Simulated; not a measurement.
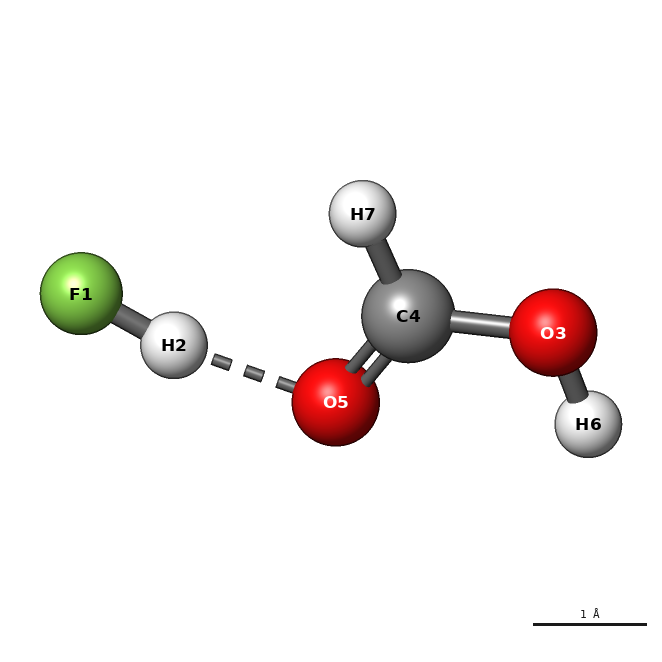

Two molecules or ions; the broken line marks their closest contact (measured against van der Waals radii). Geometry: a pair of rigid molecules at a changed separation. Program: an electronic-structure code.

**Which two species are they?**

HF and CH2O2 (`F.O=CO`).

**How long is the contact?**

H2···O5 is 1.52 Å.

Give the counterpoise-corrected interaction energy (kJ/mol, monomers kept as in the pair) with RHF-CCSD(T) (frozen core)/def2-TZVPPD; r2SCAN-D4/def2-TZVPPD; B3LYP-D4/def2-TZVPPD.

```csv
level,interaction energy (kJ/mol)
RHF-CCSD(T) (frozen core)/def2-TZVPPD,−28.1
r2SCAN-D4/def2-TZVPPD,−37.0
B3LYP-D4/def2-TZVPPD,−33.9
```

Time and hardware: 9 timed runs behind this (inputs of 2 to 7 atoms) took 1 to 44 s of wall time each (median 2.1 s), on 4 threads of Intel Xeon Platinum 8488C. The hosts were shared, so the times are rough. The program was a development build.
